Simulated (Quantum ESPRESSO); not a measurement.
# CH on Zr(0001), hcp start, 2x2 cell: work function, bands and core levels, part 2 of 5

What would XPS and UPS show for CH on Zr(0001), hcp start, 2x2 cell?

Quantum ESPRESSO 7.5; DFT, PBE, plane waves, ultrasoft GBRV pseudopotentials, scalar-relativistic.

So far. Step 2 (Projected DOS and spectra): At the Fermi level the DOS is 7.38 states/eV a cell, and on the broadened curves Zr 4d holds 78 % of the total there.

### Step 3. Relaxing the atoms

System of this step: Zr16HC. The cell holds 18 atoms: 1 H, 1 C and 16 Zr. Its edges and angles: a = 6.460 Å, b = 6.460 Å, c = 25.005 Å, α = 90.0°, β = 90.0°, γ = 60.0°. It derives from Zr. How the cell was made: adsorbate; added: CH; site: hcp; coverage 0.25 monolayer; cell: 2x2; on one face. Regions: ad, 2 atoms (1 H and 1 C); L1, 4 atoms (4 Zr); L2, 4 atoms (4 Zr); L3, 4 atoms (4 Zr); rest, 4 atoms (4 Zr). Vacuum lies along c.

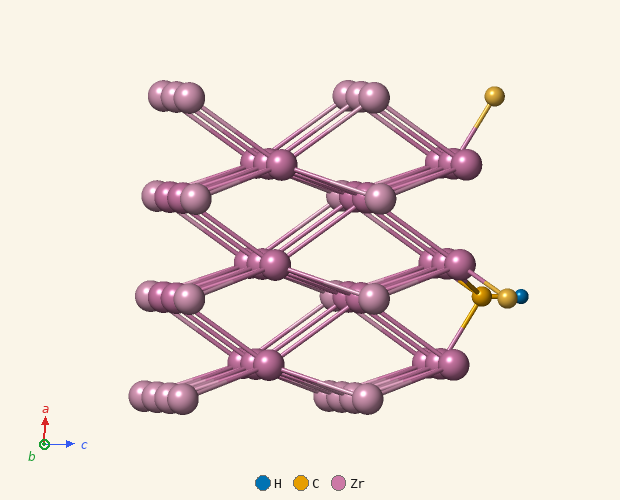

The cell of this step (hydrogen blue, carbon orange, zirconium pink). Some periodic images of atoms are drawn too.

The cut or typed positions aren't at rest, and spectra shift with geometry, so the relaxation comes first. 8 atoms are held to stand for the bulk. A dipole correction cancels the field between unlike faces.

File relax.in:

```
&control
  calculation = 'relax'
  prefix = 'pes'
  outdir = './tmp'
  pseudo_dir = './pp'
  tprnfor = .true.
  nstep = 45
  forc_conv_thr = 0.00117
  tefield = .true.
  dipfield = .true.
/
&system
  ibrav = 0
  nat = 18
  ntyp = 3
  ecutwfc = 40.0
  ecutrho = 200.0
  occupations = 'smearing'
  nbnd = 113
  smearing = 'fd'
  degauss = 0.00367
  edir = 3
  emaxpos = 0.98
  eopreg = 0.04
  eamp = 0.0
/
&electrons
  conv_thr = 1.1e-07
  mixing_beta = 0.3
  electron_maxstep = 120
  mixing_mode = 'local-TF'
/
&ions
/
ATOMIC_SPECIES
H 1.0080 h_pbe_v1.4.uspp.F.UPF
C 12.0110 c_pbe_v1.2.uspp.F.UPF
Zr 91.2240 zr_pbe_v1.uspp.F.UPF
CELL_PARAMETERS angstrom
 6.460000000 0.000000000 0.000000000
 3.230000000 5.594524108 0.000000000
 0.000000000 0.000000000 25.005000000
ATOMIC_POSITIONS crystal
H 0.334307377 0.333333333 0.700059988
C 0.334725051 0.333333333 0.656068786
Zr 0.000000000 0.000000000 0.610077984
Zr 0.500000000 0.000000000 0.610077984
Zr 0.000000000 0.500000000 0.610077984
Zr 0.500000000 0.500000000 0.610077984
Zr 0.833333333 0.333333333 0.506698660
Zr 0.333333333 0.333333333 0.506698660
Zr 0.833333333 0.833333333 0.506698660
Zr 0.333333333 0.833333333 0.506698660
Zr 0.000000000 0.000000000 0.403319336 0 0 0
Zr 0.500000000 0.000000000 0.403319336 0 0 0
Zr 0.000000000 0.500000000 0.403319336 0 0 0
Zr 0.500000000 0.500000000 0.403319336 0 0 0
Zr 0.833333333 0.333333333 0.299940012 0 0 0
Zr 0.333333333 0.333333333 0.299940012 0 0 0
Zr 0.833333333 0.833333333 0.299940012 0 0 0
Zr 0.333333333 0.833333333 0.299940012 0 0 0
K_POINTS automatic
6 6 1 0 0 0
```

Command:

```console
> OMP_NUM_THREADS=1 mpirun -n 4 pw.x -nk 4 -in relax.in > relax.out
```

Output:

```text
[banner, memory and clock lines left out]
Program PWSCF v.7.5 starts

          URL

     Presently no symmetry can be used with electric field

     G-vector sticks info

     bravais-lattice index     =            0
     lattice parameter (alat)  =      12.2076  a.u.
     unit-cell volume          =    6098.4452 (a.u.)^3
     number of atoms/cell      =           18
     number of atomic types    =            3
     number of electrons       =       197.00
     number of Kohn-Sham states=          113
     kinetic-energy cutoff     =      40.0000  Ry
     charge density cutoff     =     200.0000  Ry
     scf convergence threshold =      1.1E-07
     mixing beta               =       0.3000
     number of iterations used =            8  local-TF  mixing
     energy convergence thresh.=      1.0E-04
     force convergence thresh. =      1.2E-03
     Exchange-correlation= SLA  PW   PBE  PBE
                           (   1   4   3   4   0   0   0)
     nstep                     =           45

     celldm(1)=  12.207631  celldm(2)=   0.000000  celldm(3)=   0.000000
     celldm(4)=   0.000000  celldm(5)=   0.000000  celldm(6)=   0.000000

     crystal axes: (cart. coord. in units of alat)
               a(1) = (   1.000000   0.000000   0.000000 )
               a(2) = (   0.500000   0.866025   0.000000 )
               a(3) = (   0.000000   0.000000   3.870743 )

     reciprocal axes: (cart. coord. in units 2 pi/alat)
               b(1) = (  1.000000 -0.577350  0.000000 )
               b(2) = (  0.000000  1.154701  0.000000 )
               b(3) = (  0.000000  0.000000  0.258348 )

     PseudoPot. # 1 for H  read from file:
     ./pp/h_pbe_v1.4.uspp.F.UPF
     Pseudo is Ultrasoft, Zval =  1.0
     Generated by new atomic code, or converted to UPF format
     Using radial grid of  615 points,  2 beta functions with:
                l(1) =   0
                l(2) =   0
     Q(r) pseudized with  8 coefficients,  rinner =    0.700

     PseudoPot. # 2 for C  read from file:
     ./pp/c_pbe_v1.2.uspp.F.UPF
     Pseudo is Ultrasoft + core correction, Zval =  4.0
     Generated by new atomic code, or converted to UPF format
     Using radial grid of  721 points,  4 beta functions with:
                l(1) =   0
[...]
Q(r) pseudized with  8 coefficients,  rinner =    1.100   1.100   1.100

     PseudoPot. # 3 for Zr read from file:
     ./pp/zr_pbe_v1.uspp.F.UPF
     Pseudo is Ultrasoft + core correction, Zval = 12.0
     Generated by new atomic code, or converted to UPF format
     Using radial grid of  887 points,  6 beta functions with:
[...]
l(5) =   2
                l(6) =   2
[...]
3.9204   4.0000   4.0431   4.0444   4.1955   4.3511   4.4446   4.4555
     4.5031

     the Fermi energy is     3.7138 ev

!    total energy              =   -1598.59737886 Ry
[...]
smearing contrib. (-TS)   =      -0.01465421 Ry
     internal energy E=F+TS    =   -1598.58272465 Ry

     The total energy is F=E-TS. E is the sum of the following terms:
     one-electron contribution =  -10455.40282484 Ry
     hartree contribution      =    5230.02236513 Ry
     xc contribution           =    -287.95057584 Ry
     ewald contribution        =    3914.74825951 Ry
     electric field correction =       0.00005139 Ry

     convergence has been achieved in  12 iterations

[...]
Forces acting on atoms (cartesian axes, Ry/au):

[...]
atom   17 type  3   force =     0.00117626    0.00068224    0.01904261
     atom   18 type  3   force =    -0.00116699    0.00067070    0.01905080

     Total force =     0.043827     Total SCF correction =     0.000284
     Energy error            =      2.3E-03 Ry
     Gradient error          =      2.9E-02 Ry/Bohr

     number of scf cycles    =   2
     number of bfgs steps    =   1

     energy             old  =   -1598.5950514022 Ry
     energy             new  =   -1598.5973788620 Ry

     CASE: energy            _new < energy            _old

     WARNING: bfgs curvature condition failed, Theta= 0.988
     new trust radius        =       0.0355429774 bohr
     new conv_thr            =       0.0000000256 Ry

ATOMIC_POSITIONS (crystal)
[...]
Zr               0.8336175139        0.8335949122        0.5074019141
Zr               0.3327637458        0.8336295349        0.5073998428
[...]
Zr               0.8333333330        0.8333333330        0.2999400120    0   0   0
Zr               0.3333333330        0.8333333330        0.2999400120    0   0   0

     XML data file
     NEW-OLD atomic charge density approx. for the potential

     Check: negative core charge=   -0.000001

[...]
per-process dynamical memory:   620.0 Mb

     Self-consistent Calculation

[...]
ethr =  4.65E-09,  avg # of iterations =  2.6

     negative rho (up, down):  9.668E-01 0.000E+00

     Adding external electric field

     Computed dipole along edir(3) :
        Dipole                0.1532 Ry au,          0.3894 Debye
        Dipole field          0.0003 Ry au,

        Potential amp.       -0.0286 Ry
        Total length         45.3625 bohr

     total energy              =   -1598.59952863 Ry
     estimated scf accuracy    <       0.00000823 Ry

     iteration #  7     ecut=    40.00 Ry     beta= 0.30
     Davidson diagonalization with overlap
     ethr =  4.18E-09,  avg # of iterations =  2.0

     negative rho (up, down):  9.668E-01 0.000E+00

     Adding external electric field

     Computed dipole along edir(3) :
        Dipole                0.1524 Ry au,          0.3873 Debye
        Dipole field          0.0003 Ry au,

        Potential amp.       -0.0285 Ry
        Total length         45.3625 bohr

     total energy              =   -1598.59952870 Ry
     estimated scf accuracy    <       0.00000252 Ry

     iteration #  8     ecut=    40.00 Ry     beta= 0.30
     Davidson diagonalization with overlap
```

Wall time 40 min (4 MPI ranks of Arm Neoverse V2, shared host).

The run was cut off at its time limit.

(Continued in part 3 of 5.)

[Logs are printed without paths, hosts, clocks, repeated set-up lines and the standing remarks that a program may print on its own settings, such as how far it seeks lower states.]

[Hosts, paths, dates, database ids (printed as entryN), source tags and the programs' standing remarks are cut or masked in the printed files.]

[Maps of the electrostatic potential energy from the unnamed code leave out the sawtooth potential of an applied field or a dipole correction, so their vacuum need not be flat; work functions include it.]
